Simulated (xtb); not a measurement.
C2H5FOSi: energy and gradient calculation

System: C2H5FOSi, multiplicity 3, SMILES FC1CO[SiH2]1.
Method: GFN2-xTB (xtb 6.7.1).

The geometry is that of the parent species in another charge or spin state. The geometry comes from this level: PBE0-D4/def2-TZVP.

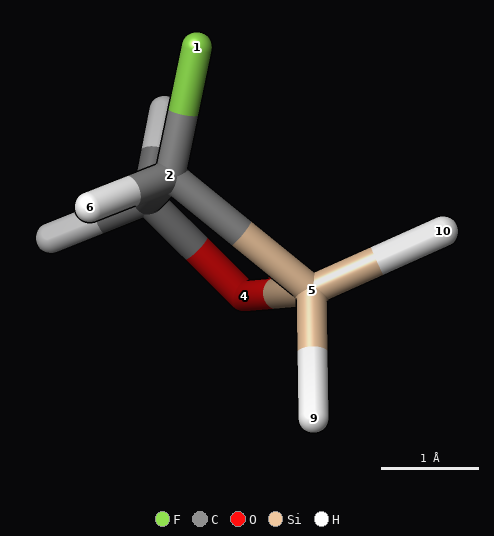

Figure 1. The structure as given in the input (stick view, seen at a tilt; atoms are numbered from 1 in the order of the input). Bond lengths as drawn: C–C 1.54 Å, C–F 1.38 Å, C–H 1.09 Å, C–O 1.44 Å, C–Si 1.90 Å, H–Si 1.49 Å and O–Si 1.67 Å.

## Input file (start.xyz)
```
10

F     -1.820400    -0.327800    -0.810900
C     -0.876100    -0.083100     0.166900
C      0.290700    -1.089800     0.153300
O      1.429900    -0.216400    -0.011900
Si     0.510300     1.162100    -0.206800
H     -1.390500    -0.023800     1.127800
H      0.197300    -1.773400    -0.695500
H      0.400800    -1.665100     1.076000
H      0.820800     2.228700     0.780400
H      0.520200     1.737300    -1.576300
```

## File .CHRG
```
0
```

## File .UHF
```
2
```

Machine: 1 thread of Intel Xeon (Sapphire Rapids), 192 GiB of memory available, shared host.

Command:
```bash
xtb --grad --gfn2 --json -- start.xyz > start.out
```

## Output
```
* xtb version 6.7.1
   ID    Z sym.   atoms
    1    9 F      1
    2    6 C      2, 3
    3    8 O      4
    4   14 Si     5
    5    1 H      6-10

           -------------------------------------------------
          |                Calculation Setup                |
           -------------------------------------------------

          program call               : xtb --grad --gfn2 --json -- start.xyz
          coordinate file            : start.xyz
          omp threads                :                     1

           -------------------------------------------------
          |                 G F N 2 - x T B                 |
           -------------------------------------------------

      * Hamiltonian:
        H0-scaling (s, p, d)           1.850000    2.230000    2.230000
        zeta-weighting                 0.500000
      * Dispersion:
        s8                             2.700000
        a1                             0.520000
        a2                             5.000000
        s9                             5.000000
      * Repulsion:
        kExp                           1.500000    1.000000
        rExp                           1.000000
      * Coulomb:
        alpha                          2.000000
        third order                    shell-resolved
        anisotropic                    true
        a3                             3.000000
        a5                             4.000000
        cn-shift                       1.200000
        cn-exp                         4.000000
        max-rad                        5.000000

          ...................................................
          :                      SETUP                      :
          :.................................................:
          :  # basis functions                  31          :
          :  # atomic orbitals                  30          :
          :  # shells                           16          :
          :  # electrons                        30          :
          :  max. iterations                   250          :
          :  Hamiltonian                  GFN2-xTB          :
          :  restarted?                      false          :
          :  GBSA solvation                  false          :
          :  PC potential                    false          :
          :  electronic temp.          300.0000000     K    :
          :  accuracy                    1.0000000          :
          :  -> integral cutoff          0.2500000E+02      :
          :  -> integral neglect         0.1000000E-07      :
          :  -> SCF convergence          0.1000000E-05 Eh   :
          :  -> wf. convergence          0.1000000E-03 e    :
          :  Broyden damping             0.4000000          :
          :  net charge                          0          :
          :  unpaired electrons                  2          :
          ...................................................

 iter      E             dE          RMSdq      gap      omega  full diag
   1    -17.2097416 -0.172097E+02  0.862E+00    1.23       0.0  T
   2    -17.2149909 -0.524928E-02  0.562E+00    1.30       1.0  T
   3    -17.2051970  0.979384E-02  0.426E+00    1.26       1.0  T
   4    -17.2680779 -0.628809E-01  0.235E+00    1.41       1.0  T
   5    -17.2721957 -0.411775E-02  0.202E+00    1.41       1.0  T
   6    -17.2662254  0.597026E-02  0.176E+00    1.39       1.0  T
   7    -17.2785230 -0.122976E-01  0.114E+00    1.39       1.0  T
   8    -17.2767956  0.172747E-02  0.126E+00    1.39       1.0  T
   9    -17.2807306 -0.393508E-02  0.501E-01    1.39       1.0  T
  10    -17.2811655 -0.434820E-03  0.319E-01    1.39       1.0  T
  11    -17.2805126  0.652876E-03  0.501E-01    1.40       1.0  T
  12    -17.2814651 -0.952538E-03  0.103E-01    1.39       1.0  T
  13    -17.2814679 -0.282533E-05  0.981E-02    1.39       1.0  T
  14    -17.2815024 -0.344834E-04  0.243E-02    1.39       1.3  T
  15    -17.2815047 -0.225777E-05  0.308E-03    1.39      10.3  T
  16    -17.2815047 -0.323887E-07  0.131E-03    1.39      24.2  T
  17    -17.2815047 -0.232643E-08  0.104E-03    1.39      30.3  T
  18    -17.2815047 -0.397088E-08  0.105E-04    1.39     301.0  T
  19    -17.2815047  0.164512E-09  0.229E-04    1.39     137.8  T

   *** convergence criteria satisfied after 19 iterations ***

         #    Occupation            Energy/Eh            Energy/eV
      -------------------------------------------------------------
         1        2.0000           -0.8386425             -22.8206
       ...           ...                  ...                  ...
        10        2.0000           -0.5194190             -14.1341
        11        2.0000           -0.4983989             -13.5621
        12        2.0000           -0.4521152             -12.3027
        13        2.0000           -0.4475683             -12.1790
        14        1.7596           -0.4172098             -11.3529
        15        1.2404           -0.4150238             -11.2934
        16        1.0000           -0.1998102              -5.4371 (HOMO)
        17                         -0.1485578              -4.0425 (LUMO)
        18                         -0.1321741              -3.5966
        19                         -0.0411444              -1.1196
        20                         -0.0363173              -0.9882
        21                          0.0248311               0.6757
       ...                                ...                  ...
        30                          0.6988916              19.0178
      -------------------------------------------------------------
                  HL-Gap            0.0512523 Eh            1.3946 eV
             Fermi-level           -0.2951504 Eh           -8.0315 eV

 transition dipole moment (au) for excitation:          15          16
     X       Y       Z
   0.4598   0.4375  -0.1131  total (au/Debye):    0.645   1.639
 dE (eV)             :    5.856
 oscillator strength :  0.84338E-01

 SCC (total)                   0 d,  0 h,  0 min,  0.009 sec
 SCC setup                      ...        0 min,  0.000 sec (  1.055%)
 Dispersion                     ...        0 min,  0.000 sec (  0.526%)
 classical contributions        ...        0 min,  0.000 sec (  0.207%)
 integral evaluation            ...        0 min,  0.001 sec ( 11.857%)
 iterations                     ...        0 min,  0.005 sec ( 52.370%)
 molecular gradient             ...        0 min,  0.002 sec ( 20.663%)
 printout                       ...        0 min,  0.001 sec ( 13.206%)

         :::::::::::::::::::::::::::::::::::::::::::::::::::::
         ::                     SUMMARY                     ::
         :::::::::::::::::::::::::::::::::::::::::::::::::::::
         :: total energy             -17.169765759904 Eh    ::
         :: gradient norm              0.137318656167 Eh/a0 ::
         :: HOMO-LUMO gap              1.394647302270 eV    ::
         ::.................................................::
         :: SCC energy               -17.281501566531 Eh    ::
         :: -> isotropic ES            0.035733516588 Eh    ::
         :: -> anisotropic ES          0.002834690365 Eh    ::
         :: -> anisotropic XC         -0.005203331771 Eh    ::
         :: -> dispersion             -0.005142036707 Eh    ::
         :: repulsion energy           0.111735806628 Eh    ::
         :: add. restraining           0.000000000000 Eh    ::
         :: total charge               0.000000000000 e     ::
         :::::::::::::::::::::::::::::::::::::::::::::::::::::

           -------------------------------------------------
          |                Property Printout                |
           -------------------------------------------------

    * Orbital Energies and Occupations

         #    Occupation            Energy/Eh            Energy/eV
      -------------------------------------------------------------
         1        2.0000           -0.8386425             -22.8206
       ...           ...                  ...                  ...
         4        2.0000           -0.6501603             -17.6918
         5        2.0000           -0.6007125             -16.3462
         6        2.0000           -0.5776448             -15.7185
         7        2.0000           -0.5561049             -15.1324
         8        2.0000           -0.5488122             -14.9339
         9        2.0000           -0.5353239             -14.5669
        10        2.0000           -0.5194190             -14.1341
        11        2.0000           -0.4983989             -13.5621
        12        2.0000           -0.4521152             -12.3027
        13        2.0000           -0.4475683             -12.1790
        14        1.7596           -0.4172098             -11.3529
        15        1.2404           -0.4150238             -11.2934
        16        1.0000           -0.1998102              -5.4371 (HOMO)
        17                         -0.1485578              -4.0425 (LUMO)
        18                         -0.1321741              -3.5966
        19                         -0.0411444              -1.1196
        20                         -0.0363173              -0.9882
        21                          0.0248311               0.6757
        22                          0.0503664               1.3705
        23                          0.0783251               2.1313
        24                          0.1209349               3.2908
        25                          0.1576336               4.2894
        26                          0.2401123               6.5338
        27                          0.4084642              11.1149
       ...                                ...                  ...
        30                          0.6988916              19.0178
      -------------------------------------------------------------
                  HL-Gap            0.0512523 Eh            1.3946 eV
             Fermi-level           -0.2951504 Eh           -8.0315 eV

     #   Z          covCN         q      C6AA      α(0)
     1   9 F        0.785    -0.209    11.324     3.975
     2   6 C        3.558     0.068    20.312     6.576
     3   6 C        4.258     0.075    19.248     6.231
     4   8 O        1.617    -0.371    20.314     6.083
     5  14 Si       4.058     0.348   100.480    19.168
     6   1 H        0.924     0.045     2.387     2.416
     7   1 H        0.924     0.039     2.457     2.451
     8   1 H        0.924     0.042     2.429     2.437
     9   1 H        0.911    -0.043     3.928     3.100
    10   1 H        0.912     0.005     2.968     2.695

 Mol. C6AA /au·bohr⁶  :       1205.606564
 Mol. C8AA /au·bohr⁸  :      37318.065766
 Mol. α(0) /au        :         55.132877

Wiberg/Mayer (AO) data.
largest (>0.10) Wiberg bond orders for each atom

 ---------------------------------------------------------------------------
     #   Z sym  total        # sym  WBO       # sym  WBO       # sym  WBO
 ---------------------------------------------------------------------------
     1   9 F    1.078 --     2 C    1.009
     2   6 C    3.562 --     3 C    1.026     1 F    1.009     6 H    0.975
                             5 Si   0.419
     3   6 C    3.951 --     2 C    1.026     7 H    0.973     4 O    0.967
                             8 H    0.949
     4   8 O    2.157 --     5 Si   1.009     3 C    0.967
     5  14 Si   2.929 --     4 O    1.009     9 H    0.769    10 H    0.729
                             2 C    0.419
     6   1 H    0.989 --     2 C    0.975
     7   1 H    0.989 --     3 C    0.973
     8   1 H    0.984 --     3 C    0.949
     9   1 H    0.864 --     5 Si   0.769
    10   1 H    0.871 --     5 Si   0.729
 ---------------------------------------------------------------------------

Topologies differ in total number of bonds
Writing topology from bond orders to xtbtopo.mol

molecular dipole:
                 x           y           z       tot (Debye)
 q only:       -0.154       0.452       0.283
   full:       -0.533      -0.812       0.573       2.867
molecular quadrupole (traceless):
                xx          xy          yy          xz          yz          zz
 q only:       -5.393       0.344       4.220      -2.327      -1.447       1.172
  q+dip:       -5.291      -2.798      -0.517      -2.914      -0.133       5.808
   full:       -5.947      -0.805       0.942      -2.976      -0.703       5.006

           -------------------------------------------------
          | TOTAL ENERGY              -17.169765759904 Eh   |
          | GRADIENT NORM               0.137318656167 Eh/α |
          | HOMO-LUMO GAP               1.394647302270 eV   |
           -------------------------------------------------

------------------------------------------------------------------------
------------------------------------------------------------------------
 total:
 *  cpu-time:     0 d,  0 h,  0 min,  0.018 sec
 * ratio c/w:     0.999 speedup
 SCF:
 *  cpu-time:     0 d,  0 h,  0 min,  0.009 sec
 * ratio c/w:     1.000 speedup
```

## Standard error
```
normal termination of xtb
```

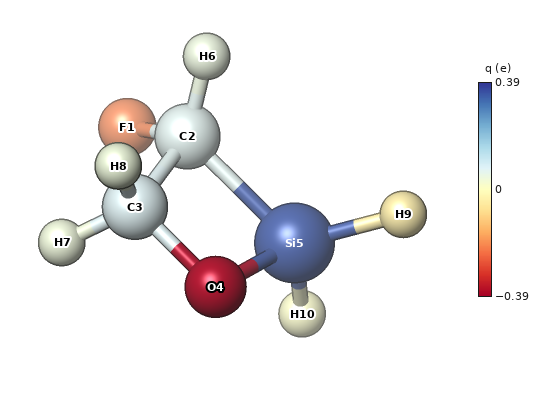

Figure 2. Mulliken charges, as the colour of each atom (ball-and-stick view, seen at a tilt; atoms are numbered from 1 in the order of the input). By element: F −0.21, C +0.07 to +0.08, O −0.37, Si +0.35 and H −0.04 to +0.04 e.

## Results in brief

| quantity | value |
| --- | --- |
| outcome | converged |
| electrons treated | 30 |
| total energy | −17.169766 hartree |
| dispersion energy | −0.005142 hartree |
| basis functions | 31 |
| largest force | 5.559 eV/Å |
| dipole moment | 2.87 D |
| peak memory | 0.071 GiB |
